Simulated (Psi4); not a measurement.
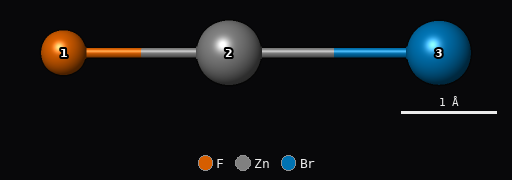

The structure (ball-and-stick view, seen on its broad side; atoms are numbered from 1 in the order of the input). Sticks mark near contacts.

**Single-point calculation of ZnBrF**

The run: single-point calculation of ZnBrF, SMILES [F][Zn][Br]. Method and program: PBE/def2-TZVPP, RKS, dispersion D4 (Psi4 1.11).

The geometry was optimised with PBE0/def2-TZVP.

The input (input.in)
```
memory 3.3 GB

molecule system {
  0 1
  F      1.884802     0.193096    -1.968633
  Zn     1.002588    -0.066909    -0.488793
  Br    -0.116370    -0.396686     1.388173
  units angstrom
  symmetry c1
}

set scf_type df
set dft_radial_points 99
set dft_spherical_points 590

e_tot = energy("pbe-d4/def2-TZVPP")
```

Hardware: 2 threads of Intel Xeon @ 2.50GHz (Skylake/Cascade Lake), 189 GiB of memory available, shared host.

Launch command:
```bash
psi4 -n 2 input.in input.out
```

Output
```
Psi4 1.11 release

   => Loading Basis Set <=

    Name: DEF2-TZVPP
    Role: ORBITAL
    Keyword: BASIS

   => PBE-D4(BJ,EEQ)ATM: Empirical Dispersion <=

        a1 =       0.385750
        a2 =       4.806885
       alp =      16.000000
        s6 =       1.000000
        s8 =       0.959481
        s9 =       1.000000
        ga =       3.000000
        gc =       2.000000
        wf =       6.000000

         ---------------------------------------------------------
                                   SCF
                              RKS Reference
                        2 Threads,   3147 MiB Core
         ---------------------------------------------------------

  ==> Geometry <==

    Molecular point group: c1
    Full point group: C_inf_v

    Geometry (in Angstrom), charge = 0, multiplicity = 1:

       Center              X                  Y                   Z               Mass
    ------------   -----------------  -----------------  -----------------  -----------------
         F           -0.000002110778    -0.000000418046    -2.615431274277    18.998403162730
         ZN          -0.000002110778    -0.000000418046    -0.873067773907    63.929142010000
         BR           0.000002218010     0.000000439283     1.336869157462    78.918337600000

  Running in c1 symmetry.

  Rotational constants: A = ************  B =      0.05272  C =      0.05272 [cm^-1]
  Rotational constants: A = ************  B =   1580.63124  C =   1580.63124 [MHz]
  Nuclear repulsion =  375.604175867361221

  Charge       = 0
  Multiplicity = 1
  Electrons    = 74
  Nalpha       = 37
  Nbeta        = 37

  ==> Algorithm <==

  SCF Algorithm Type is DF.
  DIIS enabled.
  MOM disabled.
  Fractional occupation disabled.
  Guess Type is SAD.
  Energy threshold   = 1.00e-06
  Density threshold  = 1.00e-06
  Integral threshold = 1.00e-12

  ==> Primary Basis <==

  Basis Set: DEF2-TZVPP
    Blend: DEF2-TZVPP
    Number of shells: 45
    Number of basis functions: 143
    Number of Cartesian functions: 171
    Spherical Harmonics?: true
    Max angular momentum: 4

  ==> DFT Potential <==

   => LibXC <=

    Version 7.1.2

   => Composite Functional: PBE-D4BJEEQATM <=

    PBE GGA Exchange-Correlation Functional

    Deriv               =              1
    GGA                 =           TRUE
    Meta                =          FALSE

    Exchange Hybrid     =          FALSE
    MP2 Hybrid          =          FALSE

   => Exchange Functionals <=

    1.0000     XC_GGA_X_PBE

   => Correlation Functionals <=

    1.0000     XC_GGA_C_PBE

   => LibXC Density Thresholds  <==

    XC_GGA_C_PBE:  1.00E-12
    XC_GGA_X_PBE:  1.00E-15

   => Molecular Quadrature <=

    Radial Scheme          =       TREUTLER
    Pruning Scheme         =           NONE
    Nuclear Scheme         =       TREUTLER

    Blocking Scheme        =         OCTREE
    BS radius alpha        =              1
    Pruning alpha          =              1
    Radial Points          =             99
    Spherical Points       =            590
    Total Points           =         166258
    Total Blocks           =           1343
    Max Points             =            256
    Max Functions          =            131
    Weights Tolerance      =       1.00E-15

   => Loading Basis Set <=

    Name: (DEF2-TZVPP AUX)
    Role: JKFIT
    Keyword: DF_BASIS_SCF

  ==> Integral Setup <==

  DFHelper Memory: AOs need 0.094 GiB; user supplied 1.877 GiB.
  SCF_SUBTYPE=INCORE selected. In-core MEM_DF algorithm will be used.
  Using in-core AOs.

  ==> MemDFJK: Density-Fitted J/K Matrices <==

    J tasked:                   Yes
    K tasked:                    No
    wK tasked:                   No
    Memory [MiB]:              1921
    Algorithm:                 Core
    Schwarz Cutoff:           1E-12
    Mask sparsity (%):       7.8439
    Fitting Condition:        1E-10

   => Auxiliary Basis Set <=

  Basis Set: (DEF2-TZVPP AUX)
    Blend: DEF2-UNIVERSAL-JKFIT
    Number of shells: 143
    Number of basis functions: 607
    Number of Cartesian functions: 841
    Spherical Harmonics?: true
    Max angular momentum: 6

  Cached 100.0% of DFT collocation blocks in 0.428 [GiB].

  Minimum eigenvalue in the overlap matrix is 5.8936343859E-03.
  Reciprocal condition number of the overlap matrix is 1.4765030691E-03.
    Using symmetric orthogonalization.

  ==> Pre-Iterations <==

  SCF Guess: Superposition of Atomic Densities via on-the-fly atomic UHF (no occupation information).

   -------------------------
    Irrep   Nso     Nmo
   -------------------------
     A        143     143
   -------------------------
    Total     143     143
   -------------------------

  ==> Iterations <==

                           Total Energy        Delta E     RMS |[F,P]|

   @DF-RKS iter SAD: -4448.75321879616877   -4.44875e+03   0.00000e+00
   @DF-RKS iter   1: -4449.56604493051418   -8.12826e-01   3.21552e-02 ADIIS/DIIS
   @DF-RKS iter   2: -4401.25043201456174    4.83156e+01   6.96572e-02 ADIIS/DIIS
   @DF-RKS iter   3: -4452.32114470166016   -5.10707e+01   1.21138e-02 ADIIS/DIIS
   @DF-RKS iter   4: -4452.45358125792700   -1.32437e-01   6.16370e-03 ADIIS/DIIS
   @DF-RKS iter   5: -4452.76931551894450   -3.15734e-01   1.52873e-03 ADIIS/DIIS
   @DF-RKS iter   6: -4452.76916830184655    1.47217e-04   1.48146e-03 ADIIS/DIIS
   @DF-RKS iter   7: -4452.78317225275259   -1.40040e-02   3.23433e-04 ADIIS/DIIS
   @DF-RKS iter   8: -4452.78378970595440   -6.17453e-04   2.36994e-05 DIIS
   @DF-RKS iter   9: -4452.78379642511300   -6.71916e-06   6.43753e-06 DIIS
   @DF-RKS iter  10: -4452.78379689270969   -4.67597e-07   1.62161e-06 DIIS
   @DF-RKS iter  11: -4452.78379691447208   -2.17624e-08   3.53245e-07 DIIS
  Energy and wave function converged.

  ==> Post-Iterations <==

   Electrons on quadrature grid:
      Ntotal   =   73.9999989158 ; deviation = -1.084e-06

    Orbital Energies [Eh]
    ---------------------

    Doubly Occupied:

       1A   -481.022503     2A   -345.764744     3A    -61.827465
       4A    -55.740761     5A    -55.738279     6A    -55.738279
       7A    -41.718349     8A    -36.786343     9A    -36.786343
      10A    -36.783403    11A    -24.217419    12A     -8.422491
      13A     -6.297125    14A     -6.289595    15A     -6.289595
      16A     -4.684590    17A     -3.118640    18A     -3.118640
      19A     -3.114456    20A     -2.499580    21A     -2.497456
      22A     -2.497456    23A     -2.491864    24A     -2.491864
      25A     -1.025347    26A     -0.716159    27A     -0.495080
      28A     -0.482550    29A     -0.482550    30A     -0.477046
      31A     -0.477046    32A     -0.361780    33A     -0.342030
      34A     -0.322665    35A     -0.322665    36A     -0.279002
      37A     -0.279002

    Virtual:

      38A     -0.102482    39A     -0.038905    40A     -0.038905
      41A      0.043484    42A      0.078568    43A      0.131302
      44A      0.131302    45A      0.171577    46A      0.174330
      47A      0.174330    48A      0.238492    49A      0.238492
      50A      0.250309    51A      0.250309    52A      0.282174
      53A      0.302340    54A      0.302340    55A      0.394868
      56A      0.472856    57A      0.472856    58A      0.489228
      59A      0.648773    60A      0.696704    61A      0.696704
      62A      0.847876    63A      0.992351    64A      1.032577
      65A      1.032577    66A      1.087967    67A      1.087967
      68A      1.143877    69A      1.273656    70A      1.273657
      71A      1.373728    72A      1.373728    73A      1.437577
      74A      1.437577    75A      1.442193    76A      1.442193
      77A      1.448353    78A      1.537558    79A      1.537558
      80A      1.542470    81A      1.560278    82A      1.560278
      83A      1.713573    84A      1.914054    85A      1.914054
      86A      2.080031    87A      2.080031    88A      2.173182
      89A      2.173182    90A      2.310959    91A      2.643750
      92A      3.167488    93A      3.167488    94A      3.193647
      95A      3.675542    96A      3.701837    97A      3.701837
      98A      3.707278    99A      3.707278   100A      3.774777
     101A      3.774777   102A      3.873242   103A      3.873243
     104A      3.903015   105A      3.960509   106A      3.960509
     107A      4.134894   108A      4.254523   109A      4.580267
     110A      4.580268   111A      4.697343   112A      4.697343
     113A      5.261927   114A      6.750869   115A      6.750871
     116A      6.766223   117A      6.766223   118A      6.782372
     119A      6.782372   120A      6.811741   121A      7.232943
     122A      8.128742   123A      8.128744   124A      8.235482
     125A      8.235482   126A      8.598513   127A     13.963051
     128A     13.963089   129A     13.965680   130A     13.965680
     131A     13.966725   132A     13.966742   133A     13.969325
     134A     13.969325   135A     13.987580   136A     14.705522
     137A     14.705522   138A     14.711218   139A     14.711220
     140A     14.738949   141A     14.738949   142A     14.873066
     143A     56.363046

    Final Occupation by Irrep:
              A
    DOCC [    37 ]
    NA   [    37 ]
    NB   [    37 ]

  @DF-RKS Final Energy: -4452.78379691447208

   => Energetics <=

    Nuclear Repulsion Energy =            375.6041758673612208
    One-Electron Energy =               -6952.3060944903554628
    Two-Electron Energy =                2296.0962037394278923
    DFT Exchange-Correlation Energy =    -172.1763316498556264
    Empirical Dispersion Energy =          -0.0017503810504035
    VV10 Nonlocal Energy =                  0.0000000000000000
    Total Energy =                      -4452.7837969144720773

Computation Completed

Properties will be evaluated at   0.000000,   0.000000,   0.000000 [a0]

Properties computed using the SCF density matrix

 Multipole Moments:

 ------------------------------------------------------------------------------------
     Multipole            Electronic (a.u.)      Nuclear  (a.u.)        Total (a.u.)
 ------------------------------------------------------------------------------------

 L = 1.  Multiply by 2.5417464519 to convert [e a0] to [Debye]
 Dipole X            :          0.0000069           -0.0000089           -0.0000020
 Dipole Y            :          0.0000014           -0.0000018           -0.0000004
 Dipole Z            :          5.9339813           -5.5567287            0.3772527
 Magnitude           :                                                    0.3772527

 ------------------------------------------------------------------------------------

	total time  =         42 seconds =       0.70 minutes

    Psi4 run time: 0:00:42.21
```

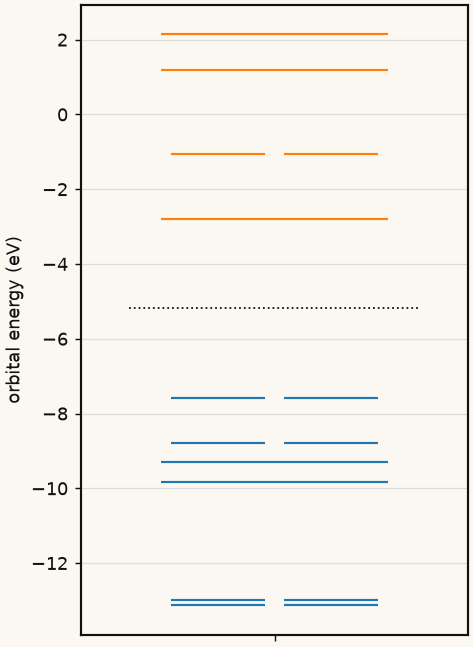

Orbital energies near the frontier; the dotted line parts filled from empty levels, and levels within 0.02 eV of each other stand side by side. Highest filled −7.59 eV, lowest empty −2.79 eV, 4.80 eV apart.

Results in brief

```tsv
quantity	value
outcome	converged
total energy	−4452.783797 hartree
dispersion energy	−0.001750 hartree
basis functions	143
HOMO	−7.59 eV
LUMO	−2.79 eV
dipole moment	0.96 D
wall time	45 s (CPU time 63 s)
peak memory	0.83 GiB
```
